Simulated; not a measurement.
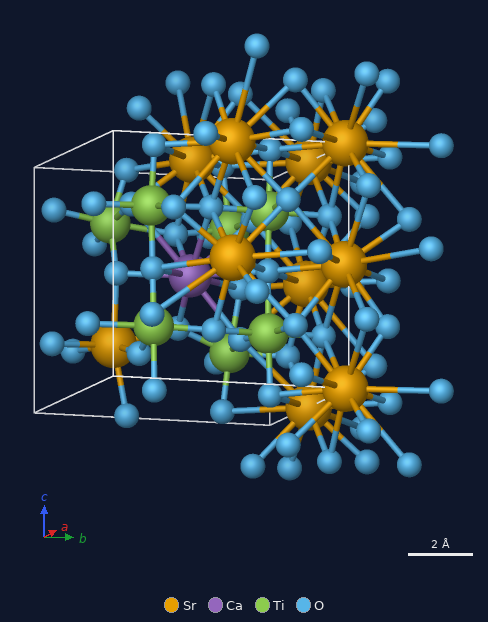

The structure (ball-and-stick view of the cell of the calculation, seen at an oblique angle; bonded neighbours outside the cell are drawn too).

Single-point calculation, with input and output: Sr8CaTi7O24 (part 1 of 2)

Sr8CaTi7O24 (defect cell, 40 atoms in the cell), computed with DFT, HSE06, PAW, plane waves (unnamed code).

The input:
```yaml
crystal:
  lattice:
    - [7.782821, 0.000000, 0.000000]
    - [0.000000, 7.782821, 0.000000]
    - [0.000000, 0.000000, 7.782821]
  atoms:
    - { symbol: Sr, position: [0.986679, 0.990056, 0.000548] }
    - { symbol: Sr, position: [0.984292, 0.984739, 0.507367] }
    - { symbol: Sr, position: [0.983652, 0.510522, 0.984943] }
    - { symbol: Sr, position: [0.986444, 0.511763, 0.510069] }
    - { symbol: Sr, position: [0.509058, 0.994579, 0.996061] }
    - { symbol: Sr, position: [0.504634, 0.984478, 0.499354] }
    - { symbol: Sr, position: [0.494936, 0.505091, 0.982551] }
    - { symbol: Sr, position: [0.248267, 0.254133, 0.252702] }
    - { symbol: Ca, position: [0.486393, 0.499282, 0.510677] }
    - { symbol: Ti, position: [0.240054, 0.242663, 0.749712] }
    - { symbol: Ti, position: [0.242284, 0.748010, 0.246101] }
    - { symbol: Ti, position: [0.243597, 0.747562, 0.748138] }
    - { symbol: Ti, position: [0.749615, 0.255520, 0.255000] }
    - { symbol: Ti, position: [0.742013, 0.247726, 0.746676] }
    - { symbol: Ti, position: [0.743559, 0.744094, 0.249269] }
    - { symbol: Ti, position: [0.741205, 0.747559, 0.747692] }
    - { symbol: O, position: [0.222270, 0.318026, 0.971364] }
    - { symbol: O, position: [0.333019, 0.237737, 0.530670] }
    - { symbol: O, position: [0.249283, 0.715669, 0.003837] }
    - { symbol: O, position: [0.239654, 0.795259, 0.511071] }
    - { symbol: O, position: [0.789552, 0.245000, 0.986188] }
    - { symbol: O, position: [0.711841, 0.264132, 0.494859] }
    - { symbol: O, position: [0.743563, 0.752495, 0.998455] }
    - { symbol: O, position: [0.754302, 0.739145, 0.501011] }
    - { symbol: O, position: [0.973426, 0.173724, 0.264320] }
    - { symbol: O, position: [0.001936, 0.256044, 0.701239] }
    - { symbol: O, position: [0.999845, 0.773224, 0.245613] }
    - { symbol: O, position: [0.996108, 0.744279, 0.756996] }
    - { symbol: O, position: [0.530405, 0.267776, 0.175653] }
    - { symbol: O, position: [0.508357, 0.242514, 0.786739] }
    - { symbol: O, position: [0.507819, 0.704597, 0.258341] }
    - { symbol: O, position: [0.498574, 0.760875, 0.746308] }
    - { symbol: O, position: [0.313017, 0.971284, 0.233103] }
    - { symbol: O, position: [0.238099, 0.004375, 0.790759] }
    - { symbol: O, position: [0.242249, 0.528716, 0.334898] }
    - { symbol: O, position: [0.260206, 0.512895, 0.714579] }
    - { symbol: O, position: [0.717460, 0.986588, 0.255402] }
    - { symbol: O, position: [0.757007, 0.999101, 0.738371] }
    - { symbol: O, position: [0.795799, 0.494513, 0.242857] }
    - { symbol: O, position: [0.740855, 0.501177, 0.751940] }
  symmetry: { detect: false }
kpoints:
  mp_grid: { grid: [1, 1, 1], shift: [0.25, 0.25, 0.25] }
hamiltonian:
  xc: hse06
scf:
  occupations: { method: fermi_dirac, width: 0.01 }
output:
  forces: true
  eigenvalues: true
  populations: true
  eigenstates: { kpoints: [[0.25, 0.25, 0.25]], e_range: [-6.0, 6.0], localisation: true }
```

Machine: 8 threads of Intel Xeon @ 2.90GHz, 14 GiB of memory available, shared host.

Launched with:
```bash
dft run in.yaml --threads 8 --pin off --max-ram 13300MiB --runs-dir r --events-out ev --progress --plain
```

Output:
```
Pseudopotentials: kind: paw
Functional definition: HSE06
  parameter a = 0.25
  parameter omega = 0.11/bohr
  exchange = pbe_x - a*pbe_x_sr(omega) + a*exact_x_sr(omega)
  correlation = pbe_c
Crystal: 40 atoms, lattice volume = 471.423 Å³
Basis set: ecut = 420 eV, 9171 PW (Γ), exchange–correlation on 108×108×108 points (8 copies of the dense FFT grid, shifted against one another)
Bands: 199, of which v1, the nominal top of the filled ones, is band 159 counted from 1 (158 counted from 0)
Symmetry: 1 space group operations
k-points: 1
Non-local potential: Sr, projectors of the file, l = 0: 3, l = 1: 2, l = 2: 2
Non-local potential: Ca, projectors of the file, l = 0: 3, l = 1: 2, l = 2: 2
Non-local potential: Ti, projectors of the file, l = 0: 3, l = 1: 2, l = 2: 3, l = 3: 1
Non-local potential: O, projectors of the file, l = 0: 2, l = 1: 2, l = 2: 1
PAW form: soft (Blöchl's): semilocal exchange-correlation on the pseudo side does not see the compensation charge
PAW frozen core: Sr, regenerated for the run's functional, and the local potential with it (the file was generated under x = pbe(κ = 0.804, μ = 0.2195149727645171), c = pbe(β = 0.06672455060314922))
PAW frozen core: Ca, regenerated for the run's functional, and the local potential with it (the file was generated under x = pbe(κ = 0.804, μ = 0.2195149727645171), c = pbe(β = 0.06672455060314922))
PAW frozen core: Ti, regenerated for the run's functional, and the local potential with it (the file was generated under x = pbe(κ = 0.804, μ = 0.2195149727645171), c = pbe(β = 0.06672455060314922))
PAW frozen core: O, regenerated for the run's functional, and the local potential with it (the file was generated under x = pbe(κ = 0.804, μ = 0.2195149727645171), c = pbe(β = 0.06672455060314922))
PAW one-centre angular grid: Sr, 110 points (default); XC on 64 Gauss nodes
PAW one-centre angular grid: Ca, 110 points (default); XC on 64 Gauss nodes
PAW one-centre angular grid: Ti, 590 points (default); XC on 64 Gauss nodes
PAW one-centre angular grid: O, 110 points (default); XC on 96 Gauss nodes
Initial density: superposition of atomic densities (neutral atoms: chi_scale 0, normalization atom), corrected by the library's trained network
Initial wavefunctions: pseudopotential atomic-orbital guess
Functional: x = pbe(κ = 0.804, μ = 0.2195149727645171), c = pbe(β = 0.06672455060314922), warm-up for x = pbe(κ = 0.804, μ = 0.2195149727645171) + 0.25 (exact − pbe) at short range (hse, ω = 0.20786987370883472 Å⁻¹), c = pbe(β = 0.06672455060314922); HSE06 as pw.x's `hse` composes it (authors' and Libxc's form: `xc: wpbeh`)
SCF iter   1: F=—  HF=-61343.786984 eV  |F-HF|=—  |Δ(HF+E_count)|=         —  Δρ=1.98e-2  dr2=2.59e0  ethr=1.77e-3  ⟨swp⟩=20.0  Hψ=995  notcnv=1
preconditioner: auto → none  [insulator: Δε(μ)=0.151 eV  Ē_g=12.666 eV  σ=0.010 eV  W_gap=1.00  n_scr=146 (ndim 8)  ℏωp=26.7 eV  f_vac=0.001  D(μ)=0.21/eV (n_scr^D=0)]
SCF iter   2: F=—  HF=-61343.557194 eV  |F-HF|=—  |Δ(HF+E_count)|=   2.30e-1  Δρ=1.46e-2  dr2=1.24e0  ethr=8.14e-4  ⟨swp⟩=4.0  Hψ=412  notcnv=0  defer=12
SCF iter   3: F=—  HF=-61343.509226 eV  |F-HF|=—  |Δ(HF+E_count)|=   4.80e-2  Δρ=5.81e-3  dr2=2.05e-1  ethr=3.91e-4  ⟨swp⟩=6.0  Hψ=425  notcnv=0  defer=3
iter 4 solved again at ethr=5.24e-6 eV; its pass at ethr=6.44e-5 eV (dr2=1.67e-2 eV) is discarded
SCF iter   4: F=—  HF=-61343.497304 eV  |F-HF|=—  |Δ(HF+E_count)|=   1.19e-2  Δρ=1.77e-3  dr2=1.58e-2  ethr=5.24e-6  ⟨swp⟩=11.0  Hψ=955  notcnv=0  defer=1
SCF iter   5: F=—  HF=-61343.496028 eV  |F-HF|=—  |Δ(HF+E_count)|=   1.28e-3  Δρ=6.63e-4  dr2=1.80e-3  ethr=4.96e-6  ⟨swp⟩=5.0  Hψ=405  notcnv=0  defer=1
SCF iter   6: F=—  HF=-61343.495875 eV  |F-HF|=—  |Δ(HF+E_count)|=   1.53e-4  Δρ=5.35e-4  dr2=2.86e-3  ethr=5.67e-7  ⟨swp⟩=7.0  Hψ=418  notcnv=0  defer=1
SCF iter   7: F=—  HF=-61343.495836 eV  |F-HF|=—  |Δ(HF+E_count)|=   3.91e-5  Δρ=3.40e-4  dr2=1.14e-3  ethr=5.67e-7  ⟨swp⟩=2.0  Hψ=360  notcnv=0
SCF iter   8: F=—  HF=-61343.495796 eV  |F-HF|=—  |Δ(HF+E_count)|=   4.04e-5  Δρ=1.52e-4  dr2=2.32e-4  ethr=3.58e-7  ⟨swp⟩=2.0  Hψ=359  notcnv=0
SCF iter   9: F=—  HF=-61343.495790 eV  |F-HF|=—  |Δ(HF+E_count)|=   5.78e-6  Δρ=6.21e-5  dr2=3.49e-5  ethr=7.31e-8  ⟨swp⟩=2.0  Hψ=359  notcnv=0
SCF iter  10: F=—  HF=-61343.495790 eV  |F-HF|=—  |Δ(HF+E_count)|=   4.41e-7  Δρ=2.45e-5  dr2=5.34e-6  ethr=1.10e-8  ⟨swp⟩=2.0  Hψ=359  notcnv=0
SCF iter  11: F=-61343.495789 eV  HF=-61343.495790 eV  |F-HF|=2.93e-7  |Δ(HF+E_count)|=   1.16e-7  Δρ=5.81e-6  dr2=3.15e-7  ethr=1.68e-9  ⟨swp⟩=3.0  Hψ=391  notcnv=0
SCF 1 stopped early in 11 iterations: F = -61343.495789 eV  dr2 = 3.15e-7
  greatest PAW one-centre occupation: 0.999 electrons in one spin orbital (limit 2), on the Ti atom at site 15 (counted from 0), in its partial waves of l = 0
Initial density: handed on by an earlier stage of this run
Initial wavefunctions: those handed on with the density
Functional: x = pbe(κ = 0.804, μ = 0.2195149727645171) + 0.25 (exact − pbe) at short range (hse, ω = 0.20786987370883472 Å⁻¹), c = pbe(β = 0.06672455060314922); HSE06 as pw.x's `hse` composes it (authors' and Libxc's form: `xc: wpbeh`)
Exchange kernel: α = 0.2500, screened, ω = 0.2079 Å⁻¹, Wigner–Seitz truncation, v(0) = 760.8953 eV·Å³, q-mesh 1×1×1, nearest image of the exchange supercell L = 7.78 Å, pair-density grid 40×40×40, without the augmentation charges, whose exchange is taken in its separable form (sized by the pseudopotential files, 54×54×54 at the most)
Frozen-core exchange: fock
SCF iter   1: F=—  HF=-61358.049837 eV  |F-HF|=—  |Δ(HF+E_count)|=         —  Δρ=2.45e-2  dr2=4.01e0  ethr=9.90e-10  ⟨swp⟩=16.0  Hψ=1645  notcnv=0
preconditioner: auto → none  [insulator: Δε(μ)=0.416 eV  Ē_g=15.504 eV  σ=0.010 eV  W_gap=1.00  n_scr=146 (ndim 8)  ℏωp=26.7 eV  f_vac=0.001  D(μ)=0.00/eV (n_scr^D=0)]
SCF iter   2: F=—  HF=-61357.721171 eV  |F-HF|=—  |Δ(HF+E_count)|=   3.29e-1  Δρ=2.36e-2  dr2=3.21e0  ethr=9.90e-10  ⟨swp⟩=12.0  Hψ=1538  notcnv=0
SCF iter   3: F=—  HF=-61357.186605 eV  |F-HF|=—  |Δ(HF+E_count)|=   5.35e-1  Δρ=1.43e-2  dr2=1.87e0  ethr=9.90e-10  ⟨swp⟩=10.0  Hψ=1383  notcnv=0
SCF iter   4: F=—  HF=-61357.135433 eV  |F-HF|=—  |Δ(HF+E_count)|=   5.12e-2  Δρ=4.87e-3  dr2=1.25e-1  ethr=9.90e-10  ⟨swp⟩=8.0  Hψ=1183  notcnv=0
SCF iter   5: F=—  HF=-61357.127875 eV  |F-HF|=—  |Δ(HF+E_count)|=   7.56e-3  Δρ=6.06e-3  dr2=3.26e-1  ethr=9.90e-10  ⟨swp⟩=8.0  Hψ=1146  notcnv=0  recentre
SCF iter   6: F=—  HF=-61357.126442 eV  |F-HF|=—  |Δ(HF+E_count)|=   1.43e-3  Δρ=2.13e-3  dr2=2.07e-2  ethr=9.90e-10  ⟨swp⟩=7.0  Hψ=1077  notcnv=0
SCF iter  11: F=-61357.125811 eV  HF=-61357.125813 eV  |F-HF|=2.23e-6  |Δ(HF+E_count)|=   1.29e-5  Δρ=7.20e-5  dr2=3.95e-5  ethr=9.90e-10  ⟨swp⟩=5.0  Hψ=612  notcnv=0
SCF 2 stopped early in 11 iterations: F = -61357.125811 eV  dr2 = 3.95e-5
  Residual-converged pass: ⟨swp⟩=3.0  Hψ=445  notcnv=0  max |occ|·‖R‖ = 5.7e-6 eV (tolerance 6.7e-6 eV)  dr2=3.95e-5  dr2_onsite=1.08e-6  max |Δocc| = 1.4e-16
  greatest PAW one-centre occupation: 1.000 electrons in one spin orbital (limit 2), on the Ti atom at site 15 (counted from 0), in its partial waves of l = 0
hybrid outer 1: dexx = +2.169e-1 eV, tail = 3.44e-4 eV
```

The HSE06 single point behind this (40 atoms in its input) took 69 s (wall time) on 8 threads of Intel Xeon Platinum 8375C. The machine was shared with other jobs. The unnamed code was a development build.
